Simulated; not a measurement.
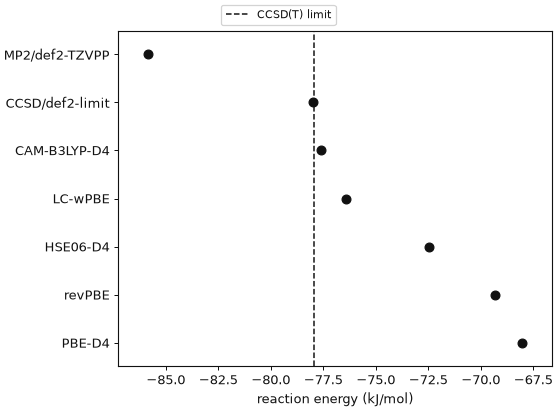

Electronic reaction energy of CH₆ClGaSi (C[SiH2][GaH][Cl]) + H₂S (S) → GaH₂SCl ([SH][GaH][Cl]) + CH₆Si (C[SiH3]) (SMILES in brackets) at several levels (functionals in def2-TZVPP unless a basis is named), isolated molecules at PBE0-D4 triple-zeta geometries, minima by their frequencies, no zero-point or thermal terms. The line is frozen-core CCSD(T) at the basis limit (MP2 extrapolated from triple and quadruple zeta, plus CCSD(T) less MP2 in a smaller set). No dispersion term is added to LC-wPBE and revPBE. The distance of MP2/def2-TZVPP to the limit includes basis error.

### What do zero-point energy and temperature add?

Zero-point change 4.2 kJ/mol; at 298.15 K and 1 bar the CCSD(T) limit plus thermal terms gives an enthalpy of reaction of −77.5 and a free energy of −72.3 kJ/mol (harmonic PBE0-D4 modes, ideal gas).

### Which level comes closest to the line (CCSD(T) limit), and which misses most?

Closest CCSD/def2-limit (−78.0 kJ/mol), against −78.0 kJ/mol; farthest PBE-D4 (−68.0 kJ/mol).

Note: no scalar relativity up to krypton; outer-core shells are correlated without core-valence functions, which makes the correlated values less sure; one conformer of each flexible molecule.
